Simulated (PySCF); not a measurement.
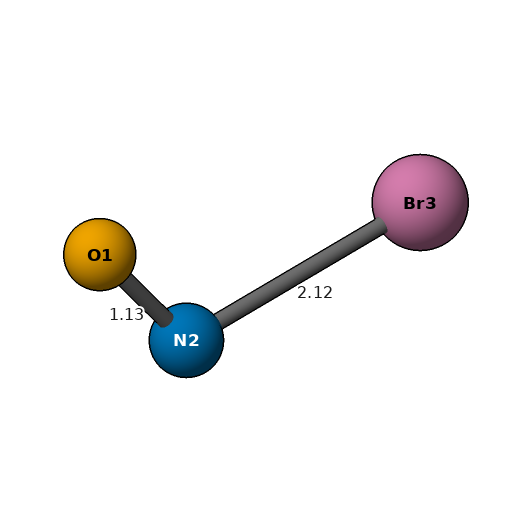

Bond lengths are marked in Å; every bond is drawn as one stick. Computed geometry: PBE0-D3(BJ)/def2-TZVP optimisation. No frequency run is at hand to confirm it as a minimum.

> Assign a bond order to each marked bond.

O1–N2 double; N2–Br3 single.

> Write the SMILES.

O=NBr

The PBE0-D3(BJ)/def2-TZVP geometry optimisation behind this (3 atoms in its input) took 19 s on one thread of Arm Neoverse V1, with a peak memory of 0.41 GiB. The host was shared with other jobs, which can slow a run.
